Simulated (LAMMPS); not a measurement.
# Quenching a melt: amorphous Zn₀.₃₈Cd₀.₆₂Se₀.₃₅S₀.₆₅

68 atoms are held at 2500 K as a melt and then, over the shaded 22 ps, cooled to 300 K at 100 K/ps at fixed volume, with the Stillinger–Weber potential of Zhou and co-workers (2013) in LAMMPS; the cell has 4.70 g/cm³. The cell is annealed at 700 K afterwards. Dots are single snapshots, and so few atoms make the temperature jump about.

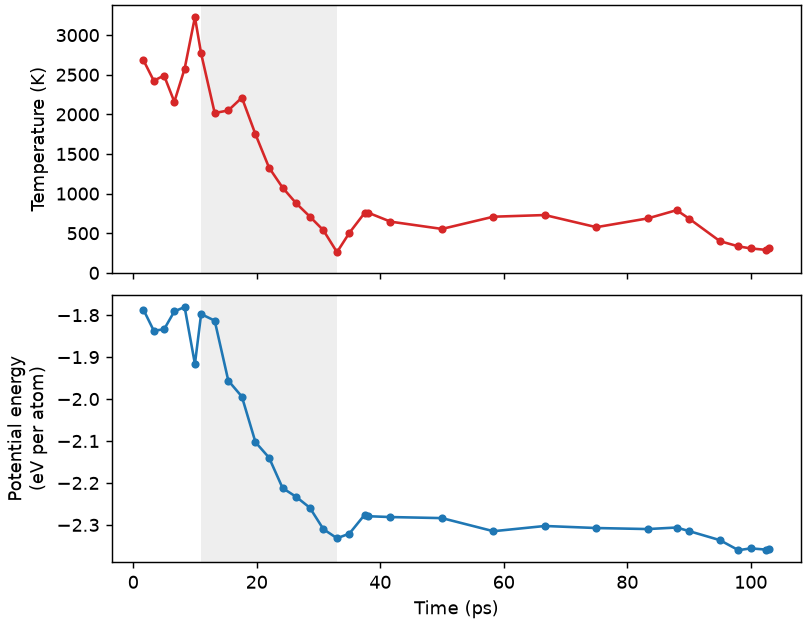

From the melt to the end the potential energy falls by 0.53 eV per atom. Atoms that swing about fixed places lose 3/2 k_B of it for each kelvin, 0.30 eV from the mean 2644 K of the melt to 312 K; the other 0.23 eV goes with the change of structure, and with the wider swings of a melt. 100 K/ps is 1 × 10¹⁴ K/s, far faster than a laboratory can cool a melt.

Unless a measurement is named, the values are calculated.

Measured cost: 14 s on 1 thread of Arm Neoverse V1, shared host (LAMMPS, preparing the cell, Zn13Cd21Se12S22, 68 atoms).
